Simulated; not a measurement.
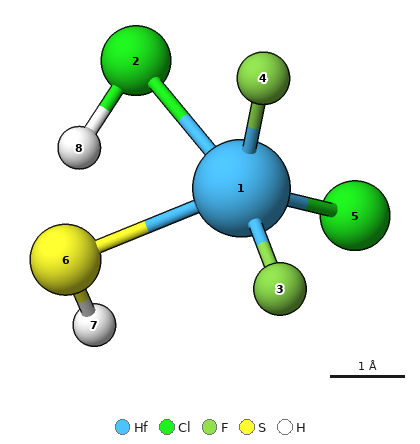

The starting structure (ball-and-stick view, seen at a tilt; atoms are numbered from 1 in the order of the input). Sticks mark near contacts. Bond lengths as drawn: Cl–H 1.46 Å, Cl–Hf 2.36 to 2.77 Å, F–Hf 1.90 Å, Hf–S 2.61 Å and H–S 1.36 Å.

**Run report: HfH2SCl2F2, molecular dynamics (part 1 of 5)**

The run: molecular dynamics of HfH2SCl2F2. Method and program: RKS B3LYP/def2-SVP.

It belongs to a series of runs on one base structure; here: dynamics from the highest image of the converged band. Figures and captions count atoms from 1; the log counts them from 0 in places.

**The input**
```yaml
crystal:
  periodic: [false, false, false]
  atoms:
    - { symbol: Hf, position_ang: [0.130658, -0.414195, -0.084691] }
    - { symbol: Cl, position_ang: [-0.973069, -0.543259, 2.457896] }
    - { symbol: F, position_ang: [1.282246, -0.534987, -1.592528] }
    - { symbol: F, position_ang: [0.208699, 1.467888, 0.187197] }
    - { symbol: Cl, position_ang: [-1.846425, -1.291425, -1.024237] }
    - { symbol: S, position_ang: [1.599371, -2.025011, 1.352794] }
    - { symbol: H, position_ang: [1.041663, -3.140234, 0.816178] }
    - { symbol: H, position_ang: [0.171856, -1.438578, 2.317694] }
basis:
  gaussian: { orbitals: def2-SVP }
hamiltonian:
  xc: b3lyp
md:
  timestep: 0.5
  n_steps: 200
  ensemble: nve
  temperature: 100.0
  initial_velocities: maxwell_boltzmann
  seed: 10246
```

Hardware: 4 threads of Arm Neoverse N1, 24 GiB of memory available, shared host.

Run as:
```bash
dft run input.yaml --threads 4 --pin off --max-ram 5120MiB --backend cpu --events-out ev --progress --plain --runs-dir out
```

**Log**
```
Engine: dft, aarch64-unknown-linux-gnu
Functional definition: B3LYP
  parameter a0 = 0.2
  parameter ax = 0.72
  parameter ac = 0.81
  exchange = (1 - a0 - ax)*slater_x + ax*b88_x + a0*exact_x
  correlation = (1 - ac)*vwn_rpa_c + ac*lyp_c
1244 factors; integrals over basis functions are off by at most 3.7e-4 eV
mean field evaluation 1: about -42643.1313 eV, gradient 5.4e1 eV
mean field evaluation 2: about -42603.9485 eV, gradient 1.7e2 eV
mean field evaluation 4: about -42648.2682 eV, gradient 4.8e0 eV
mean field evaluation 8: about -42648.3502 eV, gradient 4.0e-1 eV
mean field evaluation 16: about -42648.3506 eV, gradient 3.7e-5 eV
mean field -42648.35056120 eV, -1567.2979750339 hartree, gradient 3.7e-5 eV, S^2 0.000000; 0 other end points of the search recorded, 0 dependent functions left out
the calculation of the forces begins
reference -42648.35089451 eV, -1567.2979872827 hartree; 41, 41 occupied and 83, 83 virtual orbitals, 1244 factors
md step     0: t =     0.00 fs  T =   100.0 K  F+E_penalty+E_count = -42648.35056120 eV  E_kin = 0.077556 eV  conserved = -42648.27300520 eV  (29 SCF iters)
these checks for a lower state are left out or cut short: starts, cluster_reference, orbital_swaps, neighbouring_geometries, increment
1244 factors; integrals over basis functions are off by at most 3.7e-4 eV
mean field -42648.34995477 eV, -1567.2979527479 hartree, gradient 1.0e-5 eV, S^2 0.000000; 0 other end points of the search recorded, 0 dependent functions left out
the calculation of the forces begins
reference -42648.35028801 eV, -1567.2979649942 hartree; 41, 41 occupied and 83, 83 virtual orbitals, 1244 factors
md step     1: t =     0.50 fs  T =    99.2 K  F+E_penalty+E_count = -42648.34995477 eV  E_kin = 0.076960 eV  conserved = -42648.27299519 eV  (33 SCF iters)
[... from here on the SCF iterations and repeated set-up lines of each step are left out, up to the last step ...]
md step     2: t =     1.00 fs  T =    97.3 K  F+E_penalty+E_count = -42648.34844526 eV  E_kin = 0.075470 eV  conserved = -42648.27297486 eV  (33 SCF iters)
md step     3: t =     1.50 fs  T =    94.6 K  F+E_penalty+E_count = -42648.34633915 eV  E_kin = 0.073391 eV  conserved = -42648.27294827 eV  (33 SCF iters)
md step     4: t =     2.00 fs  T =    91.7 K  F+E_penalty+E_count = -42648.34404209 eV  E_kin = 0.071120 eV  conserved = -42648.27292176 eV  (33 SCF iters)
md step     5: t =     2.50 fs  T =    89.0 K  F+E_penalty+E_count = -42648.34196194 eV  E_kin = 0.069060 eV  conserved = -42648.27290149 eV  (33 SCF iters)
md step     6: t =     3.00 fs  T =    87.1 K  F+E_penalty+E_count = -42648.34040821 eV  E_kin = 0.067516 eV  conserved = -42648.27289265 eV  (33 SCF iters)
md step     7: t =     3.50 fs  T =    85.9 K  F+E_penalty+E_count = -42648.33951483 eV  E_kin = 0.066618 eV  conserved = -42648.27289669 eV  (33 SCF iters)
md step     8: t =     4.00 fs  T =    85.5 K  F+E_penalty+E_count = -42648.33921581 eV  E_kin = 0.066304 eV  conserved = -42648.27291168 eV  (33 SCF iters)
md step     9: t =     4.50 fs  T =    85.5 K  F+E_penalty+E_count = -42648.33927812 eV  E_kin = 0.066346 eV  conserved = -42648.27293200 eV  (33 SCF iters)
md step    10: t =     5.00 fs  T =    85.7 K  F+E_penalty+E_count = -42648.33938356 eV  E_kin = 0.066432 eV  conserved = -42648.27295159 eV  (26 SCF iters)
md step    11: t =     5.50 fs  T =    85.4 K  F+E_penalty+E_count = -42648.33922700 eV  E_kin = 0.066262 eV  conserved = -42648.27296468 eV  (26 SCF iters)
md step    12: t =     6.00 fs  T =    84.6 K  F+E_penalty+E_count = -42648.33860428 eV  E_kin = 0.065636 eV  conserved = -42648.27296799 eV  (26 SCF iters)
md step    13: t =     6.50 fs  T =    83.2 K  F+E_penalty+E_count = -42648.33746398 eV  E_kin = 0.064503 eV  conserved = -42648.27296114 eV  (26 SCF iters)
md step    14: t =     7.00 fs  T =    81.2 K  F+E_penalty+E_count = -42648.33591460 eV  E_kin = 0.062968 eV  conserved = -42648.27294625 eV  (26 SCF iters)
md step    15: t =     7.50 fs  T =    79.0 K  F+E_penalty+E_count = -42648.33419201 eV  E_kin = 0.061265 eV  conserved = -42648.27292713 eV  (26 SCF iters)
md step    16: t =     8.00 fs  T =    77.0 K  F+E_penalty+E_count = -42648.33260016 eV  E_kin = 0.059692 eV  conserved = -42648.27290813 eV  (26 SCF iters)
md step    17: t =     8.50 fs  T =    75.5 K  F+E_penalty+E_count = -42648.33144175 eV  E_kin = 0.058548 eV  conserved = -42648.27289330 eV  (25 SCF iters)
md step    18: t =     9.00 fs  T =    74.9 K  F+E_penalty+E_count = -42648.33095368 eV  E_kin = 0.058068 eV  conserved = -42648.27288570 eV  (26 SCF iters)
md step    19: t =     9.50 fs  T =    75.3 K  F+E_penalty+E_count = -42648.33125830 eV  E_kin = 0.058371 eV  conserved = -42648.27288690 eV  (29 SCF iters)
md step    20: t =    10.00 fs  T =    76.6 K  F+E_penalty+E_count = -42648.33233784 eV  E_kin = 0.059441 eV  conserved = -42648.27289685 eV  (26 SCF iters)
md step    21: t =    10.50 fs  T =    78.8 K  F+E_penalty+E_count = -42648.33403509 eV  E_kin = 0.061121 eV  conserved = -42648.27291391 eV  (26 SCF iters)
md step    22: t =    11.00 fs  T =    81.4 K  F+E_penalty+E_count = -42648.33608051 eV  E_kin = 0.063145 eV  conserved = -42648.27293519 eV  (26 SCF iters)
md step    23: t =    11.50 fs  T =    84.0 K  F+E_penalty+E_count = -42648.33814164 eV  E_kin = 0.065185 eV  conserved = -42648.27295623 eV  (26 SCF iters)
md step    24: t =    12.00 fs  T =    86.3 K  F+E_penalty+E_count = -42648.33989029 eV  E_kin = 0.066918 eV  conserved = -42648.27297250 eV  (26 SCF iters)
md step    25: t =    12.50 fs  T =    87.8 K  F+E_penalty+E_count = -42648.34107392 eV  E_kin = 0.068094 eV  conserved = -42648.27298014 eV  (34 SCF iters)
md step    26: t =    13.00 fs  T =    88.5 K  F+E_penalty+E_count = -42648.34157720 eV  E_kin = 0.068600 eV  conserved = -42648.27297689 eV  (34 SCF iters)
md step    27: t =    13.50 fs  T =    88.3 K  F+E_penalty+E_count = -42648.34145716 eV  E_kin = 0.068494 eV  conserved = -42648.27296276 eV  (34 SCF iters)
md step    28: t =    14.00 fs  T =    87.7 K  F+E_penalty+E_count = -42648.34093898 eV  E_kin = 0.067998 eV  conserved = -42648.27294128 eV  (34 SCF iters)
md step    29: t =    14.50 fs  T =    87.0 K  F+E_penalty+E_count = -42648.34036435 eV  E_kin = 0.067446 eV  conserved = -42648.27291804 eV  (34 SCF iters)
md step    30: t =    15.00 fs  T =    86.7 K  F+E_penalty+E_count = -42648.34010353 eV  E_kin = 0.067204 eV  conserved = -42648.27289918 eV  (33 SCF iters)
md step    31: t =    15.50 fs  T =    87.1 K  F+E_penalty+E_count = -42648.34045423 eV  E_kin = 0.067564 eV  conserved = -42648.27289055 eV  (34 SCF iters)
md step    32: t =    16.00 fs  T =    88.5 K  F+E_penalty+E_count = -42648.34155524 eV  E_kin = 0.068661 eV  conserved = -42648.27289473 eV  (34 SCF iters)
md step    33: t =    16.50 fs  T =    90.8 K  F+E_penalty+E_count = -42648.34334704 eV  E_kin = 0.070437 eV  conserved = -42648.27291023 eV  (34 SCF iters)
md step    34: t =    17.00 fs  T =    93.7 K  F+E_penalty+E_count = -42648.34559217 eV  E_kin = 0.072660 eV  conserved = -42648.27293228 eV  (34 SCF iters)
md step    35: t =    17.50 fs  T =    96.7 K  F+E_penalty+E_count = -42648.34794785 eV  E_kin = 0.074993 eV  conserved = -42648.27295447 eV  (34 SCF iters)
md step    36: t =    18.00 fs  T =    99.4 K  F+E_penalty+E_count = -42648.35006631 eV  E_kin = 0.077095 eV  conserved = -42648.27297123 eV  (34 SCF iters)
md step    37: t =    18.50 fs  T =   101.5 K  F+E_penalty+E_count = -42648.35168882 eV  E_kin = 0.078711 eV  conserved = -42648.27297791 eV  (34 SCF iters)
md step    38: t =    19.00 fs  T =   102.8 K  F+E_penalty+E_count = -42648.35271192 eV  E_kin = 0.079738 eV  conserved = -42648.27297349 eV  (30 SCF iters)
md step    39: t =    19.50 fs  T =   103.5 K  F+E_penalty+E_count = -42648.35320637 eV  E_kin = 0.080247 eV  conserved = -42648.27295959 eV  (34 SCF iters)
md step    40: t =    20.00 fs  T =   103.7 K  F+E_penalty+E_count = -42648.35339360 eV  E_kin = 0.080454 eV  conserved = -42648.27293979 eV  (34 SCF iters)
md step    41: t =    20.50 fs  T =   104.0 K  F+E_penalty+E_count = -42648.35359037 eV  E_kin = 0.080672 eV  conserved = -42648.27291848 eV  (34 SCF iters)
md step    42: t =    21.00 fs  T =   104.7 K  F+E_penalty+E_count = -42648.35413873 eV  E_kin = 0.081238 eV  conserved = -42648.27290033 eV  (34 SCF iters)
md step    43: t =    21.50 fs  T =   106.3 K  F+E_penalty+E_count = -42648.35533510 eV  E_kin = 0.082447 eV  conserved = -42648.27288831 eV  (34 SCF iters)
md step    44: t =    22.00 fs  T =   108.9 K  F+E_penalty+E_count = -42648.35737544 eV  E_kin = 0.084491 eV  conserved = -42648.27288482 eV  (34 SCF iters)
md step    45: t =    22.50 fs  T =   112.7 K  F+E_penalty+E_count = -42648.36031938 eV  E_kin = 0.087429 eV  conserved = -42648.27289020 eV  (34 SCF iters)
md step    46: t =    23.00 fs  T =   117.6 K  F+E_penalty+E_count = -42648.36408269 eV  E_kin = 0.091179 eV  conserved = -42648.27290370 eV  (34 SCF iters)
md step    47: t =    23.50 fs  T =   123.2 K  F+E_penalty+E_count = -42648.36845462 eV  E_kin = 0.095532 eV  conserved = -42648.27292241 eV  (34 SCF iters)
md step    48: t =    24.00 fs  T =   129.2 K  F+E_penalty+E_count = -42648.37314203 eV  E_kin = 0.100200 eV  conserved = -42648.27294247 eV  (34 SCF iters)
md step    49: t =    24.50 fs  T =   135.2 K  F+E_penalty+E_count = -42648.37783136 eV  E_kin = 0.104872 eV  conserved = -42648.27295942 eV  (34 SCF iters)
md step    50: t =    25.00 fs  T =   140.9 K  F+E_penalty+E_count = -42648.38225928 eV  E_kin = 0.109290 eV  conserved = -42648.27296914 eV  (34 SCF iters)
md step    51: t =    25.50 fs  T =   146.1 K  F+E_penalty+E_count = -42648.38627734 eV  E_kin = 0.113308 eV  conserved = -42648.27296886 eV  (34 SCF iters)
md step    52: t =    26.00 fs  T =   150.8 K  F+E_penalty+E_count = -42648.38989397 eV  E_kin = 0.116936 eV  conserved = -42648.27295826 eV  (34 SCF iters)
md step    53: t =    26.50 fs  T =   155.2 K  F+E_penalty+E_count = -42648.39327821 eV  E_kin = 0.120338 eV  conserved = -42648.27294001 eV  (34 SCF iters)
md step    54: t =    27.00 fs  T =   159.6 K  F+E_penalty+E_count = -42648.39671788 eV  E_kin = 0.123798 eV  conserved = -42648.27291946 eV  (34 SCF iters)
md step    55: t =    27.50 fs  T =   164.6 K  F+E_penalty+E_count = -42648.40053714 eV  E_kin = 0.127634 eV  conserved = -42648.27290268 eV  (34 SCF iters)
md step    56: t =    28.00 fs  T =   170.3 K  F+E_penalty+E_count = -42648.40499691 eV  E_kin = 0.132101 eV  conserved = -42648.27289566 eV  (30 SCF iters)
md step    57: t =    28.50 fs  T =   177.0 K  F+E_penalty+E_count = -42648.41020567 eV  E_kin = 0.137304 eV  conserved = -42648.27290130 eV  (34 SCF iters)
md step    58: t =    29.00 fs  T =   184.6 K  F+E_penalty+E_count = -42648.41607455 eV  E_kin = 0.143156 eV  conserved = -42648.27291843 eV  (34 SCF iters)
md step    59: t =    29.50 fs  T =   192.6 K  F+E_penalty+E_count = -42648.42233354 eV  E_kin = 0.149391 eV  conserved = -42648.27294275 eV  (34 SCF iters)
md step    60: t =    30.00 fs  T =   200.7 K  F+E_penalty+E_count = -42648.42860215 eV  E_kin = 0.155635 eV  conserved = -42648.27296717 eV  (34 SCF iters)
md step    61: t =    30.50 fs  T =   208.2 K  F+E_penalty+E_count = -42648.43449497 eV  E_kin = 0.161510 eV  conserved = -42648.27298538 eV  (34 SCF iters)
md step    62: t =    31.00 fs  T =   215.0 K  F+E_penalty+E_count = -42648.43972379 eV  E_kin = 0.166731 eV  conserved = -42648.27299268 eV  (34 SCF iters)
md step    63: t =    31.50 fs  T =   220.7 K  F+E_penalty+E_count = -42648.44417063 eV  E_kin = 0.171183 eV  conserved = -42648.27298754 eV  (34 SCF iters)
md step    64: t =    32.00 fs  T =   225.6 K  F+E_penalty+E_count = -42648.44791299 eV  E_kin = 0.174942 eV  conserved = -42648.27297147 eV  (34 SCF iters)
md step    65: t =    32.50 fs  T =   229.8 K  F+E_penalty+E_count = -42648.45120114 eV  E_kin = 0.178253 eV  conserved = -42648.27294831 eV  (34 SCF iters)
md step    66: t =    33.00 fs  T =   234.0 K  F+E_penalty+E_count = -42648.45439879 eV  E_kin = 0.181476 eV  conserved = -42648.27292305 eV  (34 SCF iters)
md step    67: t =    33.50 fs  T =   238.5 K  F+E_penalty+E_count = -42648.45790437 eV  E_kin = 0.185004 eV  conserved = -42648.27290083 eV  (34 SCF iters)
md step    68: t =    34.00 fs  T =   243.9 K  F+E_penalty+E_count = -42648.46207020 eV  E_kin = 0.189184 eV  conserved = -42648.27288577 eV  (33 SCF iters)
md step    69: t =    34.50 fs  T =   250.5 K  F+E_penalty+E_count = -42648.46713497 eV  E_kin = 0.194254 eV  conserved = -42648.27288087 eV  (33 SCF iters)
md step    70: t =    35.00 fs  T =   258.3 K  F+E_penalty+E_count = -42648.47317821 eV  E_kin = 0.200291 eV  conserved = -42648.27288698 eV  (33 SCF iters)
md step    71: t =    35.50 fs  T =   267.2 K  F+E_penalty+E_count = -42648.48010530 eV  E_kin = 0.207202 eV  conserved = -42648.27290314 eV  (33 SCF iters)
md step    72: t =    36.00 fs  T =   276.9 K  F+E_penalty+E_count = -42648.48766360 eV  E_kin = 0.214737 eV  conserved = -42648.27292649 eV  (33 SCF iters)
md step    73: t =    36.50 fs  T =   286.9 K  F+E_penalty+E_count = -42648.49548992 eV  E_kin = 0.222537 eV  conserved = -42648.27295264 eV  (34 SCF iters)
md step    74: t =    37.00 fs  T =   296.8 K  F+E_penalty+E_count = -42648.50318267 eV  E_kin = 0.230207 eV  conserved = -42648.27297568 eV  (30 SCF iters)
md step    75: t =    37.50 fs  T =   306.1 K  F+E_penalty+E_count = -42648.51039082 eV  E_kin = 0.237401 eV  conserved = -42648.27299027 eV  (34 SCF iters)
md step    76: t =    38.00 fs  T =   314.5 K  F+E_penalty+E_count = -42648.51689967 eV  E_kin = 0.243907 eV  conserved = -42648.27299217 eV  (34 SCF iters)
md step    77: t =    38.50 fs  T =   322.0 K  F+E_penalty+E_count = -42648.52269569 eV  E_kin = 0.249716 eV  conserved = -42648.27297981 eV  (34 SCF iters)
md step    78: t =    39.00 fs  T =   328.8 K  F+E_penalty+E_count = -42648.52798889 eV  E_kin = 0.255034 eV  conserved = -42648.27295516 eV  (34 SCF iters)
md step    79: t =    39.50 fs  T =   335.6 K  F+E_penalty+E_count = -42648.53317929 eV  E_kin = 0.260255 eV  conserved = -42648.27292402 eV  (34 SCF iters)
md step    80: t =    40.00 fs  T =   342.8 K  F+E_penalty+E_count = -42648.53876695 eV  E_kin = 0.265873 eV  conserved = -42648.27289403 eV  (34 SCF iters)
md step    81: t =    40.50 fs  T =   351.2 K  F+E_penalty+E_count = -42648.54522737 eV  E_kin = 0.272354 eV  conserved = -42648.27287362 eV  (34 SCF iters)
md step    82: t =    41.00 fs  T =   361.0 K  F+E_penalty+E_count = -42648.55288292 eV  E_kin = 0.280014 eV  conserved = -42648.27286873 eV  (34 SCF iters)
md step    83: t =    41.50 fs  T =   372.5 K  F+E_penalty+E_count = -42648.56181212 eV  E_kin = 0.288931 eV  conserved = -42648.27288079 eV  (34 SCF iters)
md step    84: t =    42.00 fs  T =   385.4 K  F+E_penalty+E_count = -42648.57182584 eV  E_kin = 0.298919 eV  conserved = -42648.27290683 eV  (34 SCF iters)
md step    85: t =    42.50 fs  T =   399.2 K  F+E_penalty+E_count = -42648.58251593 eV  E_kin = 0.309576 eV  conserved = -42648.27293979 eV  (34 SCF iters)
md step    86: t =    43.00 fs  T =   413.1 K  F+E_penalty+E_count = -42648.59336218 eV  E_kin = 0.320391 eV  conserved = -42648.27297166 eV  (34 SCF iters)
md step    87: t =    43.50 fs  T =   426.6 K  F+E_penalty+E_count = -42648.60386067 eV  E_kin = 0.330866 eV  conserved = -42648.27299512 eV  (34 SCF iters)
md step    88: t =    44.00 fs  T =   439.2 K  F+E_penalty+E_count = -42648.61363942 eV  E_kin = 0.340634 eV  conserved = -42648.27300549 eV  (34 SCF iters)
md step    89: t =    44.50 fs  T =   450.7 K  F+E_penalty+E_count = -42648.62253224 eV  E_kin = 0.349531 eV  conserved = -42648.27300160 eV  (34 SCF iters)
md step    90: t =    45.00 fs  T =   461.1 K  F+E_penalty+E_count = -42648.63059834 eV  E_kin = 0.357613 eV  conserved = -42648.27298549 eV  (34 SCF iters)
md step    91: t =    45.50 fs  T =   470.8 K  F+E_penalty+E_count = -42648.63809603 eV  E_kin = 0.365129 eV  conserved = -42648.27296707 eV  (34 SCF iters)
md step    92: t =    46.00 fs  T =   480.2 K  F+E_penalty+E_count = -42648.64539106 eV  E_kin = 0.372450 eV  conserved = -42648.27294119 eV  (30 SCF iters)
md step    93: t =    46.50 fs  T =   489.9 K  F+E_penalty+E_count = -42648.65289955 eV  E_kin = 0.379981 eV  conserved = -42648.27291881 eV  (34 SCF iters)
md step    94: t =    47.00 fs  T =   500.4 K  F+E_penalty+E_count = -42648.66097655 eV  E_kin = 0.388072 eV  conserved = -42648.27290474 eV  (34 SCF iters)
md step    95: t =    47.50 fs  T =   511.8 K  F+E_penalty+E_count = -42648.66984618 eV  E_kin = 0.396944 eV  conserved = -42648.27290192 eV  (34 SCF iters)
md step    96: t =    48.00 fs  T =   524.3 K  F+E_penalty+E_count = -42648.67955429 eV  E_kin = 0.406643 eV  conserved = -42648.27291098 eV  (34 SCF iters)
md step    97: t =    48.50 fs  T =   537.7 K  F+E_penalty+E_count = -42648.68995681 eV  E_kin = 0.417026 eV  conserved = -42648.27293065 eV  (34 SCF iters)
md step    98: t =    49.00 fs  T =   551.6 K  F+E_penalty+E_count = -42648.70074453 eV  E_kin = 0.427788 eV  conserved = -42648.27295693 eV  (34 SCF iters)
md step    99: t =    49.50 fs  T =   565.4 K  F+E_penalty+E_count = -42648.71150483 eV  E_kin = 0.438520 eV  conserved = -42648.27298445 eV  (34 SCF iters)
md step   100: t =    50.00 fs  T =   578.7 K  F+E_penalty+E_count = -42648.72180863 eV  E_kin = 0.448802 eV  conserved = -42648.27300701 eV  (34 SCF iters)
md step   101: t =    50.50 fs  T =   590.9 K  F+E_penalty+E_count = -42648.73130839 eV  E_kin = 0.458289 eV  conserved = -42648.27301898 eV  (34 SCF iters)
md step   102: t =    51.00 fs  T =   601.9 K  F+E_penalty+E_count = -42648.73982555 eV  E_kin = 0.466809 eV  conserved = -42648.27301704 eV  (34 SCF iters)
md step   103: t =    51.50 fs  T =   611.7 K  F+E_penalty+E_count = -42648.74740314 eV  E_kin = 0.474402 eV  conserved = -42648.27300077 eV  (34 SCF iters)
md step   104: t =    52.00 fs  T =   620.6 K  F+E_penalty+E_count = -42648.75430719 eV  E_kin = 0.481333 eV  conserved = -42648.27297412 eV  (34 SCF iters)
md step   105: t =    52.50 fs  T =   629.3 K  F+E_penalty+E_count = -42648.76096652 eV  E_kin = 0.488023 eV  conserved = -42648.27294362 eV  (34 SCF iters)
md step   106: t =    53.00 fs  T =   638.2 K  F+E_penalty+E_count = -42648.76786598 eV  E_kin = 0.494948 eV  conserved = -42648.27291765 eV  (34 SCF iters)
md step   107: t =    53.50 fs  T =   647.9 K  F+E_penalty+E_count = -42648.77541752 eV  E_kin = 0.502514 eV  conserved = -42648.27290357 eV  (34 SCF iters)
md step   108: t =    54.00 fs  T =   658.8 K  F+E_penalty+E_count = -42648.78384732 eV  E_kin = 0.510943 eV  conserved = -42648.27290479 eV  (34 SCF iters)
md step   109: t =    54.50 fs  T =   670.8 K  F+E_penalty+E_count = -42648.79313579 eV  E_kin = 0.520214 eV  conserved = -42648.27292148 eV  (34 SCF iters)
md step   110: t =    55.00 fs  T =   683.5 K  F+E_penalty+E_count = -42648.80302162 eV  E_kin = 0.530073 eV  conserved = -42648.27294893 eV  (30 SCF iters)
md step   111: t =    55.50 fs  T =   696.4 K  F+E_penalty+E_count = -42648.81307281 eV  E_kin = 0.540093 eV  conserved = -42648.27298014 eV  (34 SCF iters)
```

The B3LYP/def2-SVP dynamics run behind this (8 atoms in its input) needed 15 min (wall time) on 4 threads of Arm Neoverse N1. The machine was shared, and the program was a development build.
